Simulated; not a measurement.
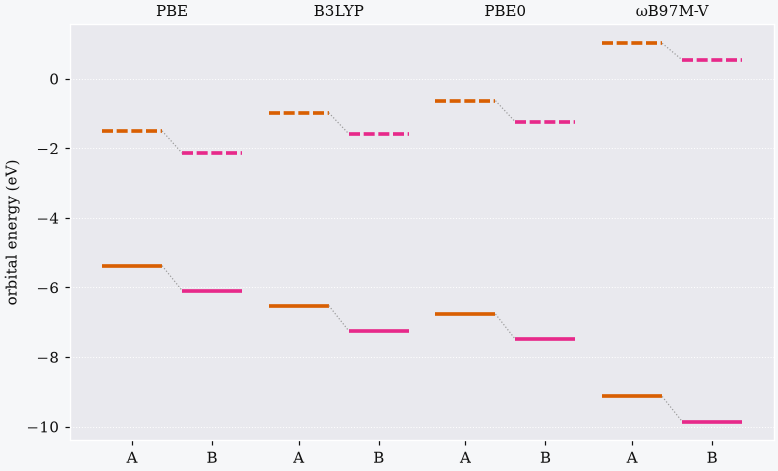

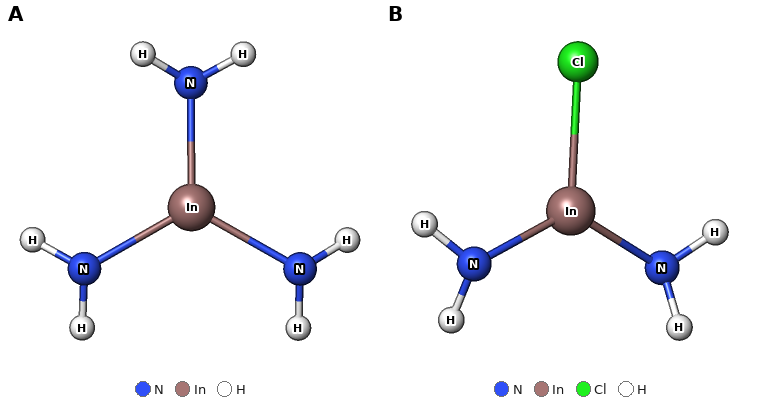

One change: A, InN₃H₆ (SMILES [NH2][In]([NH2])[NH2]), becomes B, InN₂H₄Cl (SMILES [NH2][In]([NH2])[Cl]). NH₂ on In is replaced by Cl. HOMO (solid) and LUMO (dashed) computed in def2-TZVPP at PBE0-D4/def2-TZVP geometries, both minima by their frequencies, gas phase. Empty levels above zero depend strongly on the basis.

Q: What does the change do to HOMO and LUMO?

A: PBE: the HOMO falls by 0.71 eV, the LUMO falls by 0.64 eV, and the separation goes from 3.88 to 3.95 eV. B3LYP: the HOMO falls by 0.73 eV, the LUMO falls by 0.61 eV, and the separation goes from 5.54 to 5.66 eV. PBE0: the HOMO falls by 0.73 eV, the LUMO falls by 0.61 eV, and the separation goes from 6.13 to 6.25 eV. ωB97M-V: the HOMO falls by 0.72 eV, the LUMO falls by 0.48 eV, and the separation goes from 10.15 to 10.39 eV.

Q: Do the functionals agree on the effect?

A: They agree on the direction for both levels; the HOMO shift lies between −0.73 and −0.71 eV and the LUMO shift between −0.64 and −0.48 eV, while the separations themselves differ by up to 6.4 eV between functionals.

Caveats: core potentials past krypton; spin-orbit coupling is left out, and with In it can shift these values.
